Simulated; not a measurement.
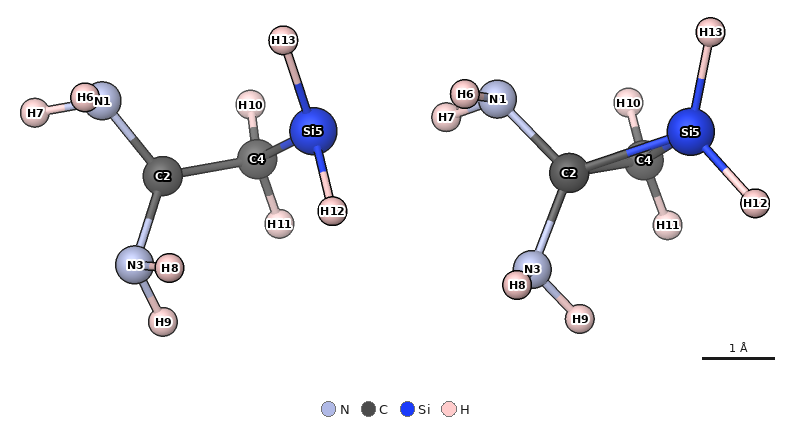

Two geometries of C2H8N2Si, drawn at one scale. One is the start of a relaxation, the other its converged end. The picture is a ball-and-stick view, seen face on.

These are results of RKS BHLYP-D4/6-31G*, not measurements. (no spin polarisation; force threshold 0.015 eV/Å; at most 40 steps)

Which of the two is the end point?

Answer. The right one is the relaxed one. The run was meant to prepare an end point of a later path (inversion) calculation, from a guessed geometry; whether the relaxed structure still is that end point isn't judged here. After 11 accepted moves (13 points after the start) the energy has fallen by 50.3 kcal/mol. The largest force component goes from 4.1 to 0.0067 eV/Å. The line search rejected the trial steps at points 8, 12 of the run, counted from 0. The atom that moves furthest after the best rigid fit is H8 (0.71 Å). Largest moves by element: H 0.71 Å, C 0.43 Å, Si 0.33 Å, N 0.14 Å. Among the contacts that change: C2–Si5 2.314 → 1.879 Å, N1–Si5 3.003 → 2.795 Å, C4–Si5 1.712 → 1.862 Å, Si5–H13 1.525 → 1.468 Å. New bonds form: C2–Si5 (2.31 → 1.88 Å). Bond angles that change, for instance: C2–C4–Si5 91.4° → 66.4°, N3–C2–C4 125.4° → 114.5°, N1–C2–C4 121.5° → 112.3°. The run took 38 s on 2 threads of Arm Neoverse V2 (shared host), peak memory 0.21 GiB.
